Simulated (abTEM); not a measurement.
# Be along [001]: contrast against defocus

Be in the hexagonal space group P6₃/mmc, a = 2.273 Å and c = 3.577 Å. Simulated picture (abTEM, multislice) for a parallel beam of 100 keV electrons through 14 Å of crystal, with a spherical aberration of −15 µm and a 35 mrad aperture. Underfocus counts as positive. On the right, the intensity at the marked columns in five pictures at separate settings of the focus.

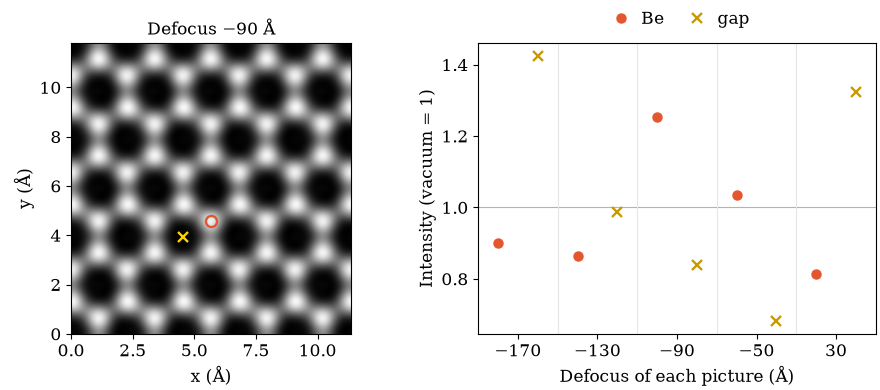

The Be column is dark at a defocus of 30 Å (0.81 of the vacuum level) and bright at −90 Å (1.25). Whether atoms look dark or bright is a matter of focus, which is why such pictures are read beside a simulation. In the picture shown, the darkest of these places is the gap between the columns (0.84) and the brightest the Be column (1.25).

The run (abTEM, HRTEM image, Be) took 3.9 s on 1 thread of Arm Neoverse V2, shared host.
